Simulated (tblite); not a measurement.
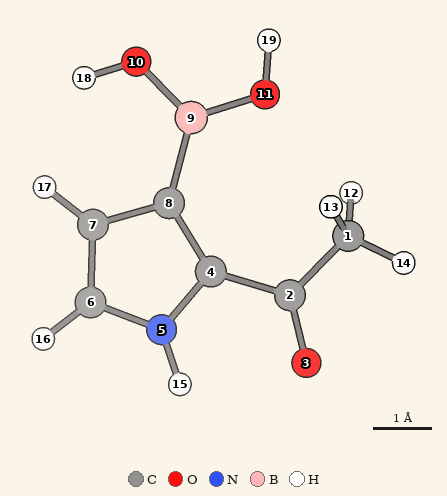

**Figure 1.** The starting structure (ball-and-stick view, seen at a tilt; atoms are numbered from 1 in the order of the input).

# Geometry relaxation of C₆H₈BNO₃

- system: C₆H₈BNO₃
- method: GFN2-xTB geometry optimisation, gas phase (tblite 0.8.0)

Input
```
{"job": {"xc": "GFN2-xTB", "basis": "xTB", "kind": "relax"}, "charge": 0, "multiplicity": 1}
C      1.589500    -1.747600    -0.799900
C      1.642400    -0.262200    -0.979200
O      2.550900     0.288400    -1.582900
C      0.572000     0.558000    -0.416100
N      0.694400     1.899100    -0.644500
C     -0.332000     2.565800    -0.093700
C     -1.151100     1.644300     0.509800
C     -0.601000     0.352100     0.322200
B     -1.297500    -0.930000     0.901700
O     -2.531900    -0.853600     1.496300
O     -0.720000    -2.161700     0.857900
H      1.573300    -1.988800     0.259300
H      0.670100    -2.137000    -1.228900
H      2.452300    -2.204000    -1.279000
H      1.476100     2.271500    -1.164500
H     -0.423300     3.632700    -0.159000
H     -2.053000     1.883700     1.042100
H     -2.945600     0.014000     1.525000
H     -1.269500    -2.834700     1.262800
```

The first line tells a small driver script what to run in tblite; the rest is the geometry in Å.

Launch command:
```bash
OMP_NUM_THREADS=1 python <driver script> task.json out
```

The program's output
```
step      E/eV     max force
  0    -907.84637    0.373
  1    -907.84933    0.160
  2    -907.85023    0.101
  3    -907.85055    0.058
  4    -907.85070    0.027
  5    -907.85075    0.027
  6    -907.85082    0.030
  7    -907.85087    0.027
  8    -907.85091    0.023
  9    -907.85094    0.019
 10    -907.85096    0.018
 11    -907.85098    0.015
 12    -907.85100    0.011
 13    -907.85101    0.008
 14    -907.85102    0.008
 15    -907.85103    0.011
 16    -907.85105    0.014
 17    -907.85108    0.017
 18    -907.85112    0.015
 19    -907.85116    0.013
 20    -907.85120    0.019
 21    -907.85124    0.021
 22    -907.85128    0.020
 23    -907.85134    0.024
 24    -907.85142    0.029
 25    -907.85152    0.030
 26    -907.85163    0.032
 27    -907.85172    0.023
 28    -907.85180    0.022
 29    -907.85188    0.022
 30    -907.85199    0.034
 31    -907.85216    0.041
 32    -907.85241    0.053
 33    -907.85275    0.067
 34    -907.85326    0.071
 35    -907.85406    0.096
 36    -907.85529    0.129
 37    -907.85701    0.142
 38    -907.84615    0.637
 39    -907.85917    0.097
 40    -907.86035    0.082
 41    -907.86135    0.341
 42    -907.86384    0.058
 43    -907.86465    0.047
 44    -907.86528    0.138
 45    -907.86579    0.060
 46    -907.86623    0.038
 47    -907.86702    0.059
 48    -907.86755    0.058
 49    -907.86793    0.041
 50    -907.86828    0.036
 51    -907.86849    0.030
 52    -907.86864    0.025
 53    -907.86872    0.021
 54    -907.86877    0.018
 55    -907.86881    0.018
 56    -907.86887    0.020
 57    -907.86895    0.022
 58    -907.86902    0.025
 59    -907.86908    0.023
 60    -907.86914    0.023
 61    -907.86920    0.023
 62    -907.86927    0.020
 63    -907.86936    0.017
 64    -907.86944    0.020
 65    -907.86952    0.021
 66    -907.86959    0.021
 67    -907.86965    0.018
 68    -907.86972    0.020
 69    -907.86981    0.024
 70    -907.86989    0.019
 71    -907.86996    0.027
 72    -907.87002    0.021
 73    -907.87007    0.024
 74    -907.87013    0.021
 75    -907.87022    0.020
 76    -907.87032    0.021
 77    -907.87040    0.019
 78    -907.87049    0.021
 79    -907.87056    0.017
 80    -907.87060    0.016
 81    -907.87063    0.013
 82    -907.87066    0.013
 83    -907.87071    0.017
 84    -907.87077    0.017
 85    -907.87082    0.015
 86    -907.87085    0.012
 87    -907.87088    0.015
 88    -907.87093    0.017
 89    -907.87101    0.017
 90    -907.87109    0.018
 91    -907.87115    0.014
 92    -907.87119    0.015
 93    -907.87125    0.015
 94    -907.87131    0.015
 95    -907.87137    0.015
 96    -907.87141    0.013
 97    -907.87144    0.013
 98    -907.87147    0.010
 99    -907.87149    0.009
100    -907.87150    0.008
101    -907.87151    0.008
102    -907.87152    0.008
103    -907.87153    0.007
104    -907.87154    0.005
105    -907.87154    0.006
106    -907.87155    0.006
107    -907.87156    0.005
108    -907.87156    0.005
109    -907.87156    0.004
```

Trajectory as extended XYZ (Å, eV, eV/Å), 12 frames, from step=0 to step=109
```
19
Properties=species:S:1:pos:R:3:forces:R:3 step=0 energy=-907.84637
C     1.5895   -1.7476   -0.7999   -0.0070   0.0020   0.0000
C     1.6424   -0.2622   -0.9792    0.0000  -0.0050  -0.0020
O     2.5509    0.2884   -1.5829   -0.0050  -0.0040   0.0020
C     0.5720    0.5580   -0.4161    0.0020   0.0000  -0.0010
N     0.6944    1.8991   -0.6445   -0.0020   0.0000   0.0030
C    -0.3320    2.5658   -0.0937    0.0060  -0.0050  -0.0010
C    -1.1511    1.6443    0.5098   -0.0070   0.0000   0.0050
C    -0.6010    0.3521    0.3222   -0.0070  -0.0100   0.0080
B    -1.2975   -0.9300    0.9017   -0.0810  -0.1660   0.0740
O    -2.5319   -0.8536    1.4963    0.1210   0.1550  -0.1030
O    -0.7200   -2.1617    0.8579   -0.2100   0.3030   0.0560
H     1.5733   -1.9888    0.2593    0.0000   0.0030  -0.0090
H     0.6701   -2.1370   -1.2289    0.0070   0.0020   0.0040
H     2.4523   -2.2040   -1.2790   -0.0100   0.0090   0.0040
H     1.4761    2.2715   -1.1645   -0.0010   0.0010   0.0010
H    -0.4233    3.6327   -0.1590    0.0020  -0.0050   0.0000
H    -2.0530    1.8837    1.0421    0.0080  -0.0090  -0.0040
H    -2.9456    0.0140    1.5250    0.1810  -0.2750  -0.0340
H    -1.2695   -2.8347    1.2628    0.0050   0.0020  -0.0020
19
Properties=species:S:1:pos:R:3:forces:R:3 step=9 energy=-907.85094
C     1.5880   -1.7475   -0.7996   -0.0020   0.0030   0.0000
C     1.6413   -0.2624   -0.9792   -0.0050  -0.0010   0.0020
O     2.5501    0.2876   -1.5832   -0.0020  -0.0010  -0.0010
C     0.5717    0.5580   -0.4157   -0.0010   0.0010   0.0010
N     0.6945    1.8991   -0.6442   -0.0060  -0.0010   0.0050
C    -0.3316    2.5658   -0.0934   -0.0030  -0.0030   0.0030
C    -1.1510    1.6446    0.5102   -0.0010  -0.0050   0.0010
C    -0.6013    0.3526    0.3229    0.0050  -0.0010  -0.0010
B    -1.2989   -0.9295    0.9025    0.0140   0.0100  -0.0080
O    -2.5280   -0.8591    1.4917    0.0100   0.0030  -0.0110
O    -0.7250   -2.1530    0.8625    0.0010  -0.0040   0.0060
H     1.5724   -1.9883    0.2594   -0.0020   0.0000  -0.0010
H     0.6691   -2.1373   -1.2285   -0.0010   0.0000   0.0020
H     2.4509   -2.2027   -1.2789   -0.0030  -0.0020   0.0000
H     1.4761    2.2716   -1.1643    0.0010   0.0000   0.0000
H    -0.4229    3.6325   -0.1590    0.0010   0.0040   0.0000
H    -2.0533    1.8821    1.0423    0.0010   0.0040  -0.0010
H    -2.9331    0.0051    1.5200   -0.0050  -0.0020  -0.0030
H    -1.2728   -2.8292    1.2638   -0.0020  -0.0050   0.0050
19
Properties=species:S:1:pos:R:3:forces:R:3 step=19 energy=-907.85116
C     1.5835   -1.7469   -0.7994    0.0040   0.0030  -0.0030
C     1.6411   -0.2617   -0.9810   -0.0060  -0.0040   0.0040
O     2.5492    0.2858   -1.5881   -0.0060  -0.0110   0.0030
C     0.5746    0.5607   -0.4151   -0.0010  -0.0030   0.0000
N     0.6958    1.9020   -0.6437   -0.0040  -0.0040   0.0060
C    -0.3314    2.5666   -0.0920   -0.0040  -0.0020   0.0070
C    -1.1494    1.6443    0.5120    0.0060  -0.0080  -0.0020
C    -0.5972    0.3530    0.3244    0.0010  -0.0050  -0.0030
B    -1.2931   -0.9315    0.9019    0.0000   0.0070   0.0000
O    -2.5270   -0.8619    1.4805   -0.0040   0.0020   0.0010
O    -0.7196   -2.1560    0.8731    0.0060   0.0080   0.0000
H     1.5680   -1.9875    0.2598    0.0000   0.0080  -0.0070
H     0.6635   -2.1363   -1.2271    0.0050   0.0110   0.0010
H     2.4448   -2.2048   -1.2788    0.0000  -0.0030  -0.0010
H     1.4766    2.2767   -1.1639   -0.0090  -0.0070   0.0050
H    -0.4247    3.6332   -0.1560    0.0030   0.0030  -0.0030
H    -2.0522    1.8822    1.0435    0.0090  -0.0060  -0.0010
H    -2.9341    0.0013    1.5065   -0.0060   0.0030  -0.0070
H    -1.2725   -2.8295    1.2727    0.0060   0.0080   0.0000
19
Properties=species:S:1:pos:R:3:forces:R:3 step=29 energy=-907.85188
C     1.5693   -1.7447   -0.8023    0.0050   0.0010  -0.0060
C     1.6419   -0.2614   -0.9906   -0.0120   0.0010   0.0060
O     2.5463    0.2773   -1.6103   -0.0130   0.0040   0.0150
C     0.5841    0.5638   -0.4128   -0.0030   0.0130  -0.0060
N     0.7006    1.9062   -0.6371   -0.0130   0.0080  -0.0030
C    -0.3282    2.5654   -0.0807    0.0000   0.0080  -0.0020
C    -1.1417    1.6387    0.5224    0.0100   0.0080  -0.0060
C    -0.5849    0.3506    0.3290    0.0030   0.0070  -0.0040
B    -1.2819   -0.9323    0.9047   -0.0070  -0.0070   0.0060
O    -2.5353   -0.8674    1.4403   -0.0130  -0.0060  -0.0010
O    -0.6910   -2.1483    0.9196    0.0010  -0.0020   0.0060
H     1.5533   -1.9771    0.2587    0.0040  -0.0080  -0.0140
H     0.6413   -2.1200   -1.2253    0.0130  -0.0100   0.0040
H     2.4213   -2.2185   -1.2825    0.0040   0.0010  -0.0050
H     1.4751    2.2885   -1.1611   -0.0080  -0.0190   0.0080
H    -0.4270    3.6317   -0.1450    0.0090   0.0000   0.0050
H    -2.0434    1.8691    1.0593    0.0200   0.0050  -0.0070
H    -2.9547   -0.0096    1.4321   -0.0040  -0.0030  -0.0060
H    -1.2492   -2.8220    1.3111    0.0040  -0.0030   0.0100
19
Properties=species:S:1:pos:R:3:forces:R:3 step=39 energy=-907.85917
C     1.5183   -1.7471   -0.8344    0.0100   0.0640  -0.0150
C     1.6153   -0.2619   -1.0251   -0.0250   0.0080   0.0200
O     2.5094    0.2739   -1.6619    0.0070  -0.0970   0.0060
C     0.5852    0.5703   -0.4132    0.0090   0.0220  -0.0040
N     0.7037    1.9144   -0.6270    0.0310   0.0160   0.0070
C    -0.3036    2.5771   -0.0359   -0.0080  -0.0530   0.0290
C    -1.1073    1.6436    0.5721   -0.0290  -0.0340   0.0380
C    -0.5639    0.3554    0.3530    0.0080  -0.0130  -0.0080
B    -1.2553   -0.9342    0.9250    0.0060   0.0250  -0.0120
O    -2.5837   -0.9231    1.2327   -0.0270  -0.0230   0.0160
O    -0.5829   -2.0806    1.1669    0.0260  -0.0100   0.0070
H     1.5216   -1.9687    0.2309    0.0190  -0.0200  -0.0800
H     0.5694   -2.1025   -1.2327    0.0770   0.0030   0.0080
H     2.3490   -2.2407   -1.3342   -0.0430   0.0160   0.0260
H     1.4791    2.2879   -1.1532    0.0090   0.0480  -0.0420
H    -0.3972    3.6464   -0.0757    0.0270  -0.0630  -0.0140
H    -1.9873    1.8544    1.1471   -0.0540   0.0760   0.0200
H    -3.0382   -0.1004    1.0650   -0.0370   0.0050  -0.0090
H    -1.1357   -2.7743    1.5301   -0.0070   0.0290   0.0090
19
Properties=species:S:1:pos:R:3:forces:R:3 step=49 energy=-907.86793
C     1.4764   -1.7505   -0.8624    0.0140  -0.0030  -0.0060
C     1.5892   -0.2649   -1.0462   -0.0170  -0.0250   0.0180
O     2.4832    0.2499   -1.7001   -0.0310  -0.0170   0.0190
C     0.5857    0.5785   -0.4089    0.0000  -0.0130   0.0020
N     0.7103    1.9242   -0.6086    0.0260  -0.0070  -0.0140
C    -0.2817    2.5817    0.0108    0.0160   0.0090  -0.0140
C    -1.0845    1.6501    0.6225   -0.0050   0.0170  -0.0070
C    -0.5515    0.3633    0.3750   -0.0030   0.0100   0.0000
B    -1.2394   -0.9311    0.9389    0.0110   0.0110   0.0010
O    -2.5977   -0.9978    1.0560    0.0150   0.0120   0.0030
O    -0.5234   -1.9908    1.3721   -0.0160  -0.0010  -0.0080
H     1.5048   -1.9877    0.1980   -0.0140   0.0090  -0.0190
H     0.5235   -2.1047   -1.2495    0.0210   0.0330   0.0020
H     2.2948   -2.2425   -1.3815   -0.0040  -0.0130  -0.0020
H     1.4637    2.3076   -1.1589    0.0280   0.0160  -0.0150
H    -0.3610    3.6502   -0.0211   -0.0170   0.0260   0.0130
H    -1.9527    1.8752    1.2118   -0.0230  -0.0310   0.0130
H    -3.0747   -0.2235    0.7610    0.0010  -0.0340   0.0050
H    -1.0692   -2.6972    1.7206   -0.0010  -0.0010   0.0090
19
Properties=species:S:1:pos:R:3:forces:R:3 step=59 energy=-907.86908
C     1.4628   -1.7512   -0.8661    0.0020   0.0010  -0.0080
C     1.5847   -0.2664   -1.0481   -0.0020   0.0020   0.0000
O     2.4761    0.2408   -1.7107   -0.0010   0.0090   0.0090
C     0.5904    0.5836   -0.4064   -0.0010  -0.0010   0.0030
N     0.7159    1.9304   -0.6051    0.0030  -0.0050   0.0020
C    -0.2764    2.5870    0.0178    0.0090  -0.0050  -0.0040
C    -1.0788    1.6533    0.6288    0.0010   0.0090  -0.0050
C    -0.5449    0.3678    0.3787   -0.0080   0.0070  -0.0020
B    -1.2296   -0.9283    0.9427    0.0010  -0.0040  -0.0060
O    -2.5886   -1.0200    1.0219    0.0000  -0.0060   0.0050
O    -0.5120   -1.9697    1.4152    0.0110  -0.0030   0.0070
H     1.4882   -1.9924    0.1929   -0.0210   0.0060  -0.0080
H     0.5078   -2.0918   -1.2586   -0.0020   0.0020   0.0080
H     2.2761   -2.2490   -1.3873    0.0040  -0.0070   0.0000
H     1.4686    2.3141   -1.1574   -0.0050   0.0070   0.0090
H    -0.3587    3.6567   -0.0071    0.0020  -0.0180  -0.0030
H    -1.9488    1.8673    1.2206    0.0040   0.0030  -0.0080
H    -3.0773   -0.2680    0.6929   -0.0040   0.0030   0.0020
H    -1.0593   -2.6746    1.7648    0.0060  -0.0010   0.0010
19
Properties=species:S:1:pos:R:3:forces:R:3 step=69 energy=-907.86981
C     1.4409   -1.7498   -0.8776   -0.0030   0.0000  -0.0020
C     1.5810   -0.2659   -1.0505    0.0040   0.0140  -0.0010
O     2.4776    0.2397   -1.7070    0.0120  -0.0110   0.0010
C     0.5925    0.5861   -0.4047   -0.0060   0.0070   0.0130
N     0.7239    1.9330   -0.5971   -0.0080   0.0040  -0.0010
C    -0.2688    2.5896    0.0243   -0.0010   0.0030  -0.0040
C    -1.0767    1.6565    0.6293    0.0030   0.0090  -0.0010
C    -0.5452    0.3705    0.3770   -0.0100   0.0100   0.0080
B    -1.2210   -0.9285    0.9474    0.0070   0.0040  -0.0140
O    -2.5783   -1.0538    0.9908   -0.0030  -0.0060   0.0020
O    -0.4920   -1.9394    1.4661    0.0190  -0.0100   0.0080
H     1.4479   -1.9915    0.1813   -0.0050  -0.0110   0.0020
H     0.4856   -2.0750   -1.2817   -0.0070  -0.0080  -0.0070
H     2.2530   -2.2581   -1.3900    0.0060  -0.0030  -0.0020
H     1.4800    2.3190   -1.1433   -0.0040  -0.0050   0.0020
H    -0.3475    3.6593    0.0005   -0.0040  -0.0070   0.0050
H    -1.9478    1.8729    1.2189    0.0050  -0.0100  -0.0110
H    -3.0776   -0.3248    0.6287   -0.0130   0.0200  -0.0010
H    -1.0314   -2.6499    1.8169    0.0080   0.0000   0.0020
19
Properties=species:S:1:pos:R:3:forces:R:3 step=79 energy=-907.87056
C     1.4280   -1.7520   -0.8848    0.0030   0.0030   0.0000
C     1.5848   -0.2677   -1.0405    0.0020   0.0110   0.0020
O     2.4954    0.2337   -1.6804    0.0090   0.0050  -0.0010
C     0.5949    0.5882   -0.4009   -0.0110  -0.0020   0.0070
N     0.7275    1.9349   -0.5930   -0.0030  -0.0020   0.0040
C    -0.2709    2.5918    0.0194    0.0020  -0.0050  -0.0030
C    -1.0836    1.6589    0.6182   -0.0010   0.0000  -0.0060
C    -0.5488    0.3734    0.3718   -0.0130  -0.0020   0.0020
B    -1.2167   -0.9270    0.9470    0.0070   0.0040  -0.0030
O    -2.5727   -1.0607    1.0012   -0.0020   0.0010   0.0130
O    -0.4744   -1.9300    1.4629    0.0060  -0.0110   0.0110
H     1.4092   -2.0038    0.1713    0.0020  -0.0100   0.0040
H     0.4797   -2.0672   -1.3132   -0.0030   0.0010  -0.0110
H     2.2481   -2.2609   -1.3837    0.0030  -0.0070  -0.0060
H     1.4886    2.3195   -1.1324    0.0030   0.0090  -0.0040
H    -0.3496    3.6613   -0.0027   -0.0020   0.0010  -0.0060
H    -1.9626    1.8737    1.1961    0.0080  -0.0010   0.0020
H    -3.0796   -0.3305    0.6517   -0.0050   0.0070  -0.0090
H    -1.0014   -2.6456    1.8217   -0.0070  -0.0040   0.0020
19
Properties=species:S:1:pos:R:3:forces:R:3 step=89 energy=-907.87101
C     1.4286   -1.7539   -0.8927    0.0010   0.0070   0.0000
C     1.5927   -0.2683   -1.0287    0.0010   0.0150   0.0020
O     2.5141    0.2353   -1.6513    0.0080   0.0110   0.0000
C     0.5956    0.5872   -0.3979   -0.0100  -0.0080   0.0080
N     0.7273    1.9335   -0.5926    0.0080  -0.0070  -0.0050
C    -0.2762    2.5912    0.0101    0.0020  -0.0080   0.0000
C    -1.0914    1.6596    0.6068    0.0040  -0.0090  -0.0010
C    -0.5533    0.3733    0.3680   -0.0070  -0.0070   0.0140
B    -1.2161   -0.9260    0.9525    0.0030   0.0110  -0.0020
O    -2.5717   -1.0521    1.0339    0.0010  -0.0010  -0.0060
O    -0.4709   -1.9359    1.4521   -0.0060   0.0010   0.0040
H     1.3906   -2.0211    0.1588   -0.0020   0.0010   0.0100
H     0.4870   -2.0584   -1.3428   -0.0100  -0.0070  -0.0100
H     2.2550   -2.2605   -1.3838    0.0030   0.0010  -0.0090
H     1.4911    2.3199   -1.1266    0.0130   0.0010  -0.0110
H    -0.3549    3.6606   -0.0174   -0.0070   0.0010  -0.0020
H    -1.9725    1.8776    1.1802    0.0030  -0.0110   0.0000
H    -3.0813   -0.3229    0.6858   -0.0030   0.0080   0.0030
H    -0.9980   -2.6493    1.8153   -0.0020   0.0010   0.0060
19
Properties=species:S:1:pos:R:3:forces:R:3 step=99 energy=-907.87149
C     1.4287   -1.7527   -0.9066    0.0030   0.0000  -0.0010
C     1.6037   -0.2664   -1.0166    0.0020   0.0010   0.0000
O     2.5370    0.2421   -1.6173    0.0040   0.0030  -0.0040
C     0.6001    0.5847   -0.3911   -0.0040  -0.0040  -0.0030
N     0.7287    1.9304   -0.5923    0.0000  -0.0030  -0.0010
C    -0.2813    2.5873    0.0001   -0.0020  -0.0010   0.0000
C    -1.0950    1.6558    0.5987   -0.0040  -0.0010  -0.0020
C    -0.5518    0.3701    0.3702   -0.0020  -0.0010   0.0010
B    -1.2158   -0.9251    0.9609    0.0000   0.0010   0.0010
O    -2.5713   -1.0434    1.0570    0.0020   0.0020  -0.0040
O    -0.4728   -1.9408    1.4529   -0.0050   0.0020   0.0000
H     1.3692   -2.0347    0.1403   -0.0010  -0.0040   0.0030
H     0.4944   -2.0457   -1.3797   -0.0050   0.0020  -0.0010
H     2.2611   -2.2559   -1.3910    0.0040  -0.0030   0.0010
H     1.4946    2.3150   -1.1253    0.0020   0.0000   0.0000
H    -0.3678    3.6557   -0.0376    0.0000   0.0030   0.0020
H    -1.9801    1.8729    1.1660   -0.0030  -0.0020   0.0050
H    -3.0825   -0.3111    0.7179    0.0080   0.0040   0.0000
H    -1.0030   -2.6484    1.8229    0.0030  -0.0010   0.0040
19
Properties=species:S:1:pos:R:3:forces:R:3 step=109 energy=-907.87156
C     1.4284   -1.7525   -0.9082   -0.0010  -0.0020  -0.0010
C     1.6053   -0.2661   -1.0162    0.0010  -0.0010  -0.0010
O     2.5392    0.2428   -1.6155    0.0010   0.0000   0.0000
C     0.6003    0.5843   -0.3916    0.0000   0.0000  -0.0010
N     0.7276    1.9301   -0.5929    0.0010   0.0000   0.0010
C    -0.2828    2.5862   -0.0001    0.0010   0.0000   0.0010
C    -1.0957    1.6540    0.5986    0.0000   0.0010   0.0000
C    -0.5511    0.3689    0.3701    0.0010   0.0010  -0.0010
B    -1.2151   -0.9257    0.9618    0.0000   0.0000  -0.0010
O    -2.5709   -1.0421    1.0543    0.0010   0.0020   0.0020
O    -0.4730   -1.9401    1.4573    0.0000   0.0000   0.0000
H     1.3654   -2.0370    0.1379   -0.0010   0.0020   0.0020
H     0.4942   -2.0417   -1.3842   -0.0020  -0.0030  -0.0020
H     2.2606   -2.2573   -1.3914    0.0020   0.0020   0.0000
H     1.4938    2.3155   -1.1249   -0.0010   0.0000  -0.0010
H    -0.3695    3.6547   -0.0371   -0.0010   0.0000   0.0010
H    -1.9803    1.8700    1.1672   -0.0010  -0.0010   0.0010
H    -3.0779   -0.3071    0.7145    0.0010   0.0000  -0.0020
H    -1.0025   -2.6469    1.8297    0.0000   0.0000   0.0000
```

Results in brief

| quantity | value |
| --- | --- |
| outcome | converged |
| total energy | −907.8716 eV |
| hardware | 1 CPU thread, shared host |
| wall time | 0.62 s |
| peak memory | 0.82 GiB |

Hardware used: one thread of Intel Xeon 6975P-C. The machine was shared with other jobs.
